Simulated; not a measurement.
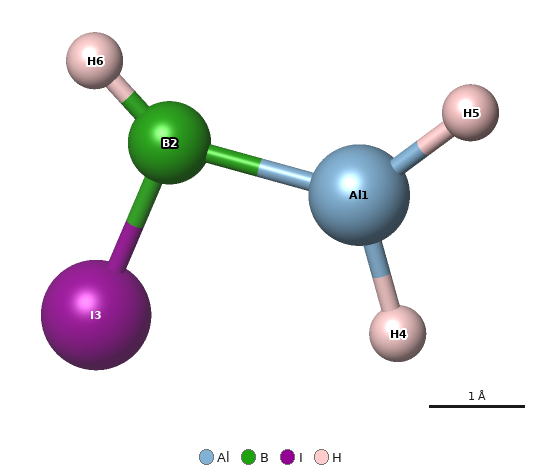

The structure as given in the input (ball-and-stick view, seen at a tilt; atoms are numbered from 1 in the order of the input). Sticks mark near contacts. Bond lengths as drawn: Al–B 2.09 Å, Al–H 1.56 Å, B–H 1.17 Å and B–I 2.11 Å.

# Geometry relaxation, with input and output: AlBH$_{3}$I (part 1 of 2)

- system: AlBH$_{3}$I
- method: UKS PBE0-D4/def2-SVP

It belongs to a series of runs on one base structure; here: end point A relaxed. Figures and captions count atoms from 1; the log counts them from 0 in places.

**Input file**
```yaml
crystal:
  periodic: [false, false, false]
  atoms:
    - { symbol: Al, position_ang: [-0.70283, 0.49602, -0.54736] }
    - { symbol: B, position_ang: [0.82105, -0.02526, 0.78321] }
    - { symbol: I, position_ang: [0.95898, -2.09633, 0.37952] }
    - { symbol: H, position_ang: [-1.31577, -0.64302, -1.42391] }
    - { symbol: H, position_ang: [-1.32913, 1.90289, -0.79254] }
    - { symbol: H, position_ang: [1.56771, 0.36571, 1.60108] }
magnetization:
  spin_polarized: true
basis:
  gaussian: { orbitals: def2-SVP }
hamiltonian:
  xc: pbe0
  dispersion: d4
relax:
  f_tol: 0.02
  max_steps: 50
output:
  orbitals: {}
```

Machine: 2 threads of AMD EPYC (Zen 5), 16 GiB of memory available, shared host.

Launch command:
```bash
dft run input.yaml --threads 2 --pin off --max-ram 3072MiB --backend cpu --events-out ev --progress --plain --runs-dir out
```

**The program's output**
```
The last accepted step is kept in [file] (removed where the run ends without a failure and the disk answers)
Engine: dft, x86_64-unknown-linux-gnu
Functional definition: PBE0
  parameter a = 0.25
  parameter kappa = 0.804
  parameter beta = 0.06672455060314922
  exchange = (1 - a)*pbe_x(kappa = kappa, mu = beta*pi^2/3) + a*exact_x
  correlation = pbe_c(beta = beta)
873 factors; integrals over basis functions are off by at most 2.9e-4 eV
mean field evaluation 1: about -15413.8600 eV, gradient 1.4e1 eV
mean field evaluation 2: about -15413.2481 eV, gradient 1.6e1 eV
mean field evaluation 4: about -15415.3242 eV, gradient 2.4e-1 eV
mean field evaluation 8: about -15415.3517 eV, gradient 2.4e-2 eV
mean field evaluation 16: about -15414.2798 eV, gradient 4.2e0 eV
mean field -15415.35167059 eV, -566.5037249936 hartree, gradient 3.8e-5 eV, S^2 0.000000; 1 other end points of the search recorded, 0 dependent functions left out
the calculation of the forces begins
reference -15415.35169743 eV, -566.5037259800 hartree; 23, 23 occupied and 50, 50 virtual orbitals, 873 factors
relax step   1: F+E_penalty+E_count = -15415.46104375 eV  Δ(F+E_penalty+E_count) = +0.000e0 eV  max|allowed force component| = 6.485e-1 eV/Å  Δτ_max = 0.0000 Å  (35 SCF iters, accepted)
these checks for a lower state are left out or cut short: starts, cluster_reference, orbital_swaps, neighbouring_geometries, increment
873 factors; integrals over basis functions are off by at most 3.3e-4 eV
mean field -15415.51792751 eV, -566.5098348226 hartree, gradient 1.4e-5 eV, S^2 0.000000; 0 other end points of the search recorded, 0 dependent functions left out
[... from here on the field's lines of each further geometry are left out, up to the last ...]
relax step   2: F+E_penalty+E_count = -15415.62408942 eV  Δ(F+E_penalty+E_count) = -1.630e-1 eV  max|allowed force component| = 5.382e-1 eV/Å  Δτ_max = 0.1981 Å  (33 SCF iters, accepted)
relax step   3: F+E_penalty+E_count = -15415.66093613 eV  Δ(F+E_penalty+E_count) = -3.685e-2 eV  max|allowed force component| = 2.949e-1 eV/Å  Δτ_max = 0.0922 Å  (34 SCF iters, accepted)
relax step   4: F+E_penalty+E_count = -15415.68269669 eV  Δ(F+E_penalty+E_count) = -2.176e-2 eV  max|allowed force component| = 1.110e-1 eV/Å  Δτ_max = 0.1183 Å  (32 SCF iters, accepted)
relax step   5: F+E_penalty+E_count = -15415.67296608 eV  Δ(F+E_penalty+E_count) = +9.731e-3 eV  max|allowed force component| = 2.006e-1 eV/Å  Δτ_max = 0.1190 Å  (34 SCF iters, rejected (line search))
relax step   6: F+E_penalty+E_count = -15415.68708856 eV  Δ(F+E_penalty+E_count) = -4.392e-3 eV  max|allowed force component| = 2.801e-2 eV/Å  Δτ_max = 0.0452 Å  (33 SCF iters, accepted)
relax step   7: F+E_penalty+E_count = -15415.68730876 eV  Δ(F+E_penalty+E_count) = -2.202e-4 eV  max|allowed force component| = 1.072e-2 eV/Å  Δτ_max = 0.0169 Å  (29 SCF iters, accepted)
relax step   8: F+E_penalty+E_count = -15415.68734158 eV  Δ(F+E_penalty+E_count) = -3.282e-5 eV  max|allowed force component| = 7.998e-3 eV/Å  Δτ_max = 0.0061 Å  (29 SCF iters, accepted)
relax step   9: F+E_penalty+E_count = -15415.68736434 eV  Δ(F+E_penalty+E_count) = -2.276e-5 eV  max|allowed force component| = 2.251e-3 eV/Å  Δτ_max = 0.0029 Å  (27 SCF iters, accepted)
relax step  10: F+E_penalty+E_count = -15415.68741902 eV  Δ(F+E_penalty+E_count) = -5.468e-5 eV  max|allowed force component| = 8.481e-3 eV/Å  Δτ_max = 0.0088 Å  (28 SCF iters, accepted)
relax step  11: F+E_penalty+E_count = -15415.68751681 eV  Δ(F+E_penalty+E_count) = -9.779e-5 eV  max|allowed force component| = 1.187e-2 eV/Å  Δτ_max = 0.0098 Å  (28 SCF iters, accepted)
relax step  12: F+E_penalty+E_count = -15415.68771014 eV  Δ(F+E_penalty+E_count) = -1.933e-4 eV  max|allowed force component| = 1.627e-2 eV/Å  Δτ_max = 0.0142 Å  (27 SCF iters, accepted)
relax step  13: F+E_penalty+E_count = -15415.68808873 eV  Δ(F+E_penalty+E_count) = -3.786e-4 eV  max|allowed force component| = 2.091e-2 eV/Å  Δτ_max = 0.0194 Å  (28 SCF iters, accepted)
relax step  14: F+E_penalty+E_count = -15415.68881686 eV  Δ(F+E_penalty+E_count) = -7.281e-4 eV  max|allowed force component| = 2.603e-2 eV/Å  Δτ_max = 0.0272 Å  (33 SCF iters, accepted)
relax step  15: F+E_penalty+E_count = -15415.69017415 eV  Δ(F+E_penalty+E_count) = -1.357e-3 eV  max|allowed force component| = 3.866e-2 eV/Å  Δτ_max = 0.0366 Å  (34 SCF iters, accepted)
relax step  16: F+E_penalty+E_count = -15415.69258307 eV  Δ(F+E_penalty+E_count) = -2.409e-3 eV  max|allowed force component| = 6.212e-2 eV/Å  Δτ_max = 0.0484 Å  (34 SCF iters, accepted)
relax step  17: F+E_penalty+E_count = -15415.69656458 eV  Δ(F+E_penalty+E_count) = -3.982e-3 eV  max|allowed force component| = 9.239e-2 eV/Å  Δτ_max = 0.0603 Å  (33 SCF iters, accepted)
relax step  18: F+E_penalty+E_count = -15415.70259067 eV  Δ(F+E_penalty+E_count) = -6.026e-3 eV  max|allowed force component| = 1.250e-1 eV/Å  Δτ_max = 0.0715 Å  (34 SCF iters, accepted)
relax step  19: F+E_penalty+E_count = -15415.71093575 eV  Δ(F+E_penalty+E_count) = -8.345e-3 eV  max|allowed force component| = 1.538e-1 eV/Å  Δτ_max = 0.0798 Å  (32 SCF iters, accepted)
relax step  20: F+E_penalty+E_count = -15415.72152092 eV  Δ(F+E_penalty+E_count) = -1.059e-2 eV  max|allowed force component| = 1.727e-1 eV/Å  Δτ_max = 0.0859 Å  (32 SCF iters, accepted)
relax step  21: F+E_penalty+E_count = -15415.74772880 eV  Δ(F+E_penalty+E_count) = -2.621e-2 eV  max|allowed force component| = 2.070e-1 eV/Å  Δτ_max = 0.1950 Å  (32 SCF iters, accepted)
relax step  22: F+E_penalty+E_count = -15415.76409616 eV  Δ(F+E_penalty+E_count) = -1.637e-2 eV  max|allowed force component| = 3.076e-1 eV/Å  Δτ_max = 0.1949 Å  (31 SCF iters, accepted)
relax step  23: F+E_penalty+E_count = -15415.77592469 eV  Δ(F+E_penalty+E_count) = -1.183e-2 eV  max|allowed force component| = 4.259e-1 eV/Å  Δτ_max = 0.1533 Å  (32 SCF iters, accepted)
relax step  24: F+E_penalty+E_count = -15415.79534812 eV  Δ(F+E_penalty+E_count) = -1.942e-2 eV  max|allowed force component| = 1.810e-1 eV/Å  Δτ_max = 0.1711 Å  (32 SCF iters, accepted)
relax step  25: F+E_penalty+E_count = -15415.79956059 eV  Δ(F+E_penalty+E_count) = -4.212e-3 eV  max|allowed force component| = 1.312e-1 eV/Å  Δτ_max = 0.0533 Å  (32 SCF iters, accepted)
relax step  26: F+E_penalty+E_count = -15415.80190341 eV  Δ(F+E_penalty+E_count) = -2.343e-3 eV  max|allowed force component| = 7.615e-2 eV/Å  Δτ_max = 0.0245 Å  (33 SCF iters, accepted)
relax step  27: F+E_penalty+E_count = -15415.80247523 eV  Δ(F+E_penalty+E_count) = -5.718e-4 eV  max|allowed force component| = 3.111e-2 eV/Å  Δτ_max = 0.0133 Å  (28 SCF iters, accepted)
the calculation of the forces begins
reference -15415.69878920 eV, -566.5164813673 hartree; 23, 23 occupied and 50, 50 virtual orbitals, 873 factors
relax step  28: F+E_penalty+E_count = -15415.80290685 eV  Δ(F+E_penalty+E_count) = -4.316e-4 eV  max|allowed force component| = 9.931e-3 eV/Å  Δτ_max = 0.0188 Å  (28 SCF iters, accepted)
```

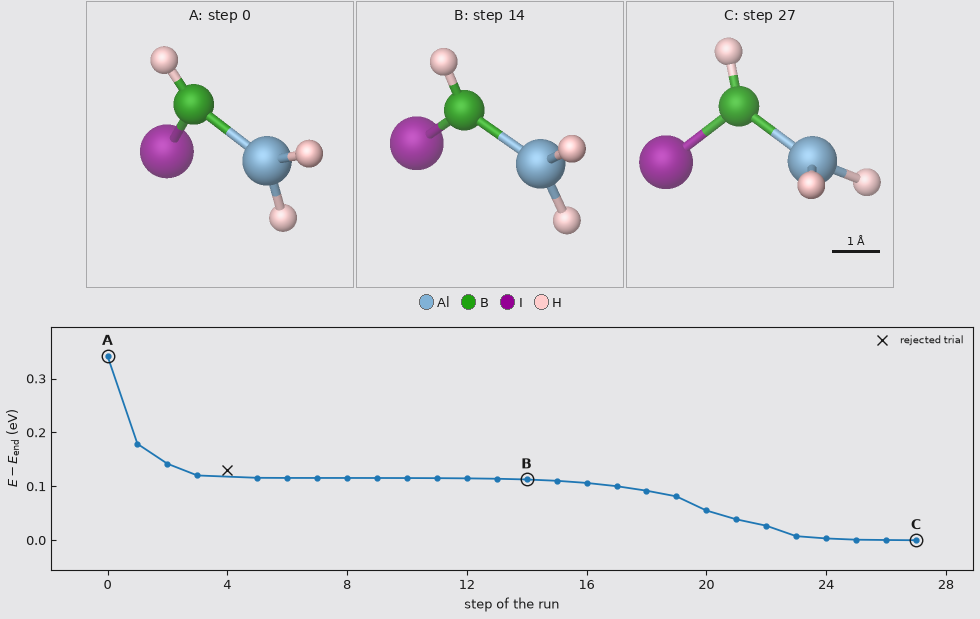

Frames of the relaxation (ball-and-stick view, seen at a tilt) above the curves, on which the letters mark them (the first geometry is step 0 here and step 1 in the log).

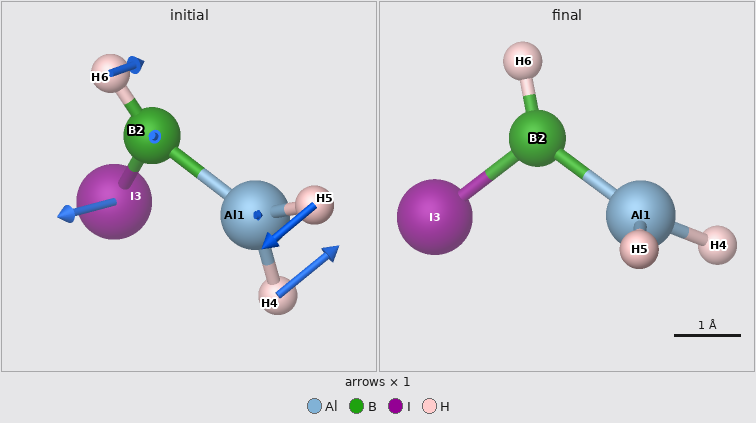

Before (left) and after (right) the relaxation, at one scale (ball-and-stick view, seen at a tilt). The blue arrows give the displacements, at true length. The largest move after the best rigid fit is that of H4, 1.23 Å. By element the largest moves are H 1.23 Å, I 1.19 Å, B 0.23 Å, Al 0.13 Å. Among the contacts that change: B2–H6 1.174 → 1.206 Å, Al1–H4 1.563 → 1.594 Å, B2–I3 2.115 → 2.138 Å, Al1–B2 2.089 → 2.112 Å. Among the angles that change: Al1–B2–I3 99.8° → 111.6°, Al1–B2–H6 145.5° → 135.3°, B2–Al1–H5 128.2° → 120.3°. Over 27 geometry steps the energy falls by 0.342 eV. The largest force component goes from 0.65 to 0.0099 eV/Å. The line search rejected the trial step at point 4 (counted from 0) and went back. (Atoms are counted from 1 in the order of the input.)

```
873 factors; integrals over basis functions are off by at most 4.4e-4 eV
mean field -15415.69876148 eV, -566.5164803485 hartree, gradient 1.3e-5 eV, S^2 0.000000; 1 other end points of the search recorded, 0 dependent functions left out
the calculation of the forces begins
reference -15415.69878920 eV, -566.5164813673 hartree; 23, 23 occupied and 50, 50 virtual orbitals, 873 factors
Total energy: -15415.80293458 eV, -566.5203086391 hartree
Atom 0 at    -0.785470     0.470113    -0.577962 Å, force    -0.004676     0.001988    -0.002708 eV/Å
Atom 1 at     0.598365    -0.224816     0.857515 Å, force    -0.007523     0.008932     0.009931 eV/Å
Atom 2 at     1.969022    -1.630708     0.011387 Å, force     0.002960    -0.004504    -0.007957 eV/Å
Atom 3 at    -2.140980    -0.328137    -0.834321 Å, force     0.002459    -0.001199    -0.002207 eV/Å
Atom 4 at    -0.435466     1.732284    -1.486126 Å, force     0.002258    -0.003534    -0.000480 eV/Å
Atom 5 at     0.794539    -0.018727     2.029508 Å, force     0.004522    -0.001683     0.003421 eV/Å
Dipole moment:    -0.023456     0.057699     0.118685 e Å
```

**Trajectory as extended XYZ (Å, eV, eV/Å), 28 frames, from step=1 to step=28**
```
6
Properties=species:S:1:pos:R:3:forces:R:3 step=1 energy=-15415.46104
Al   -0.7028    0.4960   -0.5474   -0.2681   0.4771  -0.1312
B     0.8210   -0.0253    0.7832   -0.3471  -0.4125  -0.4409
I     0.9590   -2.0963    0.3795    0.4439  -0.6485   0.2576
H    -1.3158   -0.6430   -1.4239   -0.1200  -0.3376  -0.1996
H    -1.3291    1.9029   -0.7925   -0.1481   0.5839   0.0037
H     1.5677    0.3657    1.6011    0.4394   0.3376   0.5104
6
Properties=species:S:1:pos:R:3:forces:R:3 step=2 energy=-15415.62409
Al   -0.7457    0.5582   -0.5719   -0.0729  -0.0976  -0.0965
B     0.7992   -0.0860    0.7462    0.0383  -0.5382  -0.1022
I     1.0914   -2.2060    0.4779    0.0580   0.2966   0.1317
H    -1.3323   -0.6351   -1.4371   -0.0974  -0.0080  -0.0935
H    -1.3520    2.0036   -0.7894    0.0196   0.1946   0.0683
H     1.5393    0.3653    1.5742    0.0545   0.1527   0.0922
6
Properties=species:S:1:pos:R:3:forces:R:3 step=3 energy=-15415.66094
Al   -0.7616    0.5393   -0.5924   -0.0071  -0.0621  -0.0228
B     0.7961   -0.1209    0.7340    0.0375  -0.2949  -0.0400
I     1.1588   -2.2306    0.5358    0.0162   0.2820   0.0878
H    -1.3942   -0.6181   -1.4912   -0.0293   0.0850  -0.0056
H    -1.3113    2.0306   -0.7437    0.0492  -0.0147   0.0432
H     1.5123    0.3997    1.5575   -0.0665   0.0046  -0.0626
6
Properties=species:S:1:pos:R:3:forces:R:3 step=4 energy=-15415.68270
Al   -0.7707    0.5115   -0.6080   -0.0378   0.0127  -0.0342
B     0.7877   -0.1616    0.7154    0.0427  -0.0772   0.0225
I     1.2459   -2.2421    0.6151   -0.0065   0.1110   0.0216
H    -1.4752   -0.5686   -1.5547    0.0397   0.0664   0.0558
H    -1.2589    2.0347   -0.6934    0.0487  -0.0821   0.0257
H     1.4712    0.4261    1.5257   -0.0867  -0.0308  -0.0914
6
Properties=species:S:1:pos:R:3:forces:R:3 step=5 energy=-15415.67297 accepted=F
Al   -0.7688    0.5002   -0.6119   -0.0749  -0.1337  -0.0796
B     0.7553   -0.2010    0.6787    0.1410  -0.0154   0.1036
I     1.3025   -2.2471    0.6612    0.0008   0.0095   0.0075
H    -1.4909   -0.5430   -1.5563   -0.1232  -0.0405  -0.1338
H    -1.1820    2.0240   -0.6276   -0.0817   0.2006  -0.0373
H     1.3839    0.4670    1.4558    0.1380  -0.0205   0.1396
6
Properties=species:S:1:pos:R:3:forces:R:3 step=6 energy=-15415.68709
Al   -0.7738    0.4996   -0.6138    0.0062   0.0034   0.0090
B     0.7789   -0.1792    0.7042   -0.0178   0.0149  -0.0170
I     1.2773   -2.2397    0.6410    0.0178  -0.0280   0.0094
H    -1.4983   -0.5501   -1.5678   -0.0017   0.0057   0.0006
H    -1.2237    2.0286   -0.6658   -0.0032   0.0037  -0.0037
H     1.4395    0.4408    1.5022   -0.0013   0.0003   0.0017
6
Properties=species:S:1:pos:R:3:forces:R:3 step=7 energy=-15415.68731
Al   -0.7738    0.4994   -0.6144   -0.0064  -0.0037  -0.0107
B     0.7784   -0.1847    0.7001   -0.0049   0.0042   0.0073
I     1.2912   -2.2430    0.6500    0.0036  -0.0043  -0.0018
H    -1.5075   -0.5418   -1.5700   -0.0010  -0.0042  -0.0003
H    -1.2198    2.0295   -0.6656    0.0045   0.0065   0.0045
H     1.4316    0.4408    1.4999    0.0043   0.0015   0.0010
6
Properties=species:S:1:pos:R:3:forces:R:3 step=8 energy=-15415.68734
Al   -0.7759    0.4983   -0.6155   -0.0007  -0.0031   0.0012
B     0.7751   -0.1860    0.7012    0.0080  -0.0006  -0.0006
I     1.2961   -2.2429    0.6509   -0.0024   0.0033  -0.0014
H    -1.5106   -0.5424   -1.5714   -0.0016   0.0028   0.0009
H    -1.2143    2.0312   -0.6636    0.0000  -0.0018  -0.0026
H     1.4296    0.4419    1.4984   -0.0032  -0.0007   0.0025
6
Properties=species:S:1:pos:R:3:forces:R:3 step=9 energy=-15415.68736
Al   -0.7755    0.4978   -0.6155    0.0008   0.0007  -0.0002
B     0.7761   -0.1856    0.7009    0.0000  -0.0016   0.0015
I     1.2969   -2.2424    0.6491    0.0007   0.0023  -0.0013
H    -1.5125   -0.5424   -1.5699   -0.0008   0.0004   0.0017
H    -1.2129    2.0309   -0.6654    0.0002  -0.0005  -0.0020
H     1.4280    0.4417    1.5008   -0.0008  -0.0012   0.0004
```

Timing: the PBE0-D4/def2-SVP relaxation behind this (6 atoms in its input) needed 25 s (wall time) on 2 threads of AMD EPYC 9R45 (Zen 5). The machine was shared, and the program was a development build.
